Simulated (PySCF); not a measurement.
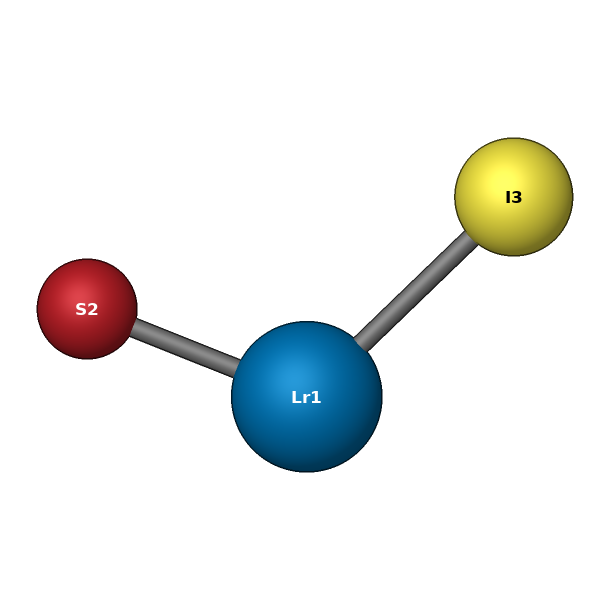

The questions are on Mulliken charges. Charge 0, singlet. The computed structure is the end point of a B3LYP/RSC97/def2-SVP with core potentials optimisation. Properties computed with RKS-based B3LYP, Lr Stuttgart RSC 1997 with ECP60, S def2-SVP, I def2-SVP with ECP28; scalar-relativistic core potentials; density fitting (PySCF 2.14.0).

List the Mulliken charges.

| atom | value (e) |
| --- | --- |
| Lr1 | 0.50 |
| S2 | −0.25 |
| I3 | −0.26 |

Mulliken values depend strongly on the basis set and can even reverse the polarity of a bond. The search tried a few shapes and spins; others may lie lower.

The PySCF run behind this (3 atoms in its input) took 77 s of wall time on 4 threads (processor not recorded).
